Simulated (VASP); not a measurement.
# Band structure of PtSe₂

A single layer of PtSe₂ with a hexagonal cell, 2.5 Å from its lowest to its highest nuclei, a = 3.853 Å in the plane. The bands below were taken from a PBE calculation by VASP (a plane-wave cutoff of 300 eV and 9 × 9 × 1 k-points). Dots are the computed points. Zero is the top of the valence band.

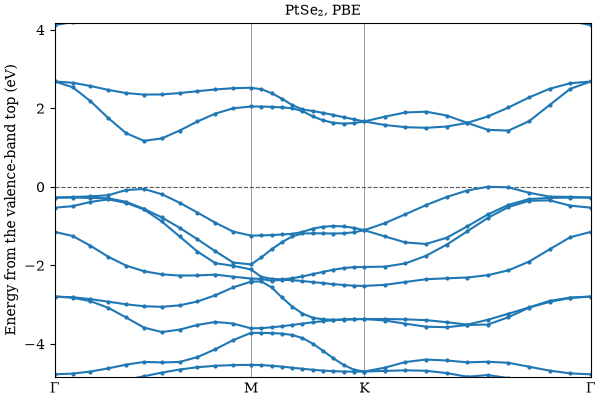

On the lines shown, the highest filled state is between Γ and K (about 45 % of the way from Γ), the lowest empty one between Γ and M (about 45 % of the way from Γ). That makes an indirect gap of 1.17 eV. Vertical transitions start at 1.22 eV, between Γ and M (about 45 % of the way from Γ). PBE as a rule gives too small a gap, so the measured one is probably larger. Spin–orbit coupling is left out.

| point | highest filled (eV) | lowest empty (eV) | difference (eV) |
| --- | --- | --- | --- |
| Γ | −0.28 | 2.68 | 2.96 |
| M | −1.24 | 2.04 | 3.29 |
| K | −1.11 | 1.66 | 2.77 |

The run (VASP, SCF and bands, PBE, PtSe2, 3 atoms, k-mesh 9×9×1, cutoff 300 eV) took 9.6 s on 8 MPI ranks of Intel Xeon 6975P-C (Granite Rapids), shared host.
